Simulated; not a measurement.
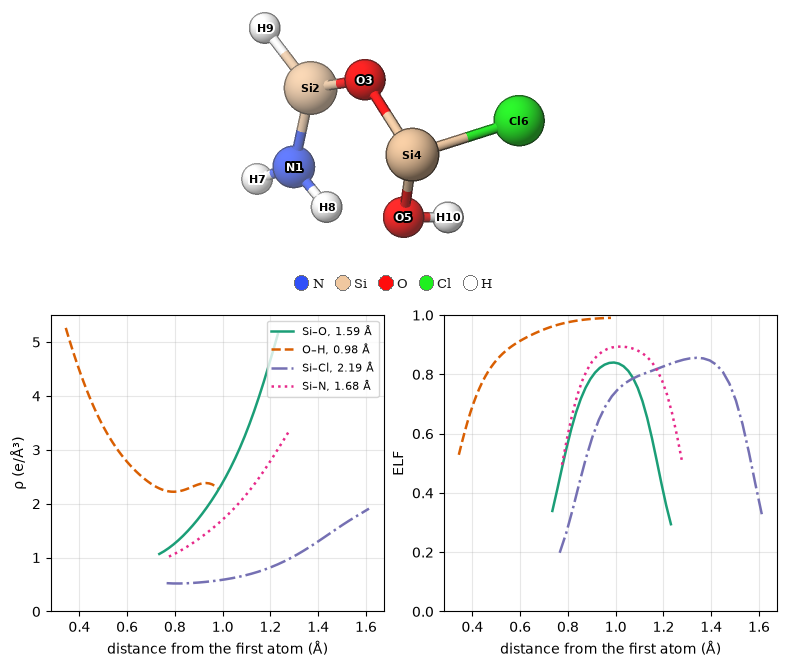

Figure 1: ClH$_{4}$NO$_{2}$Si$_{2}$. Total electron density and ELF along straight lines between neighbouring atoms. The curves leave out the atomic cores. The structure is drawn too.

These are results of an electronic-structure code, RKS PBE/def2-SVP, not measurements.

```xyz
10

N     0.9948   -1.5587    0.1679
Si    1.1677   -0.2481    1.1974
O     0.5104    1.1627    0.8793
Si   -0.4064    1.6797   -0.7316
O    -0.8019    0.0206   -1.2046
Cl   -2.3175    2.0547    0.2627
H     1.4359   -2.4775    0.2306
H     0.3392   -1.3574   -0.6221
H     2.1222   -0.4226    2.3272
H    -1.7157   -0.1710   -0.9064
```

Question: What kind of bonding do the profiles show?

Answer: Si–O (1.59 Å): ρ is about 1.2 e/Å³ halfway; the ELF peaks at about 0.85 between the atoms (a polar covalent bond).
O–H (0.98 Å): the density is about 3.5 e/Å³ at the midpoint; the ELF climbs to about 1 towards the hydrogen, as it does in any bond to H: a covalent bond by its length.
Si–Cl (2.19 Å): ρ at the midpoint is about 0.67 e/Å³, with its minimum of 0.52 e/Å³ about 0.8 Å from Si; the ELF peaks at about 0.85 between the atoms; a polar covalent bond.
Si–N (1.68 Å): ρ at the midpoint is about 1.2 e/Å³; the ELF peaks at about 0.90 between the atoms, as expected for a polar covalent bond.

Timing: the PBE/def2-SVP relaxation behind this (10 atoms in its input) took 85 s (wall time) on 2 threads of Arm Neoverse V1, with a peak memory of 0.16 GiB. Launch command: `dft run input.yaml --threads 2 --pin off --max-ram 3072MiB --backend cpu --events-out ev --progress --plain --runs-dir out`. The host was shared with other jobs. The program was a development build.
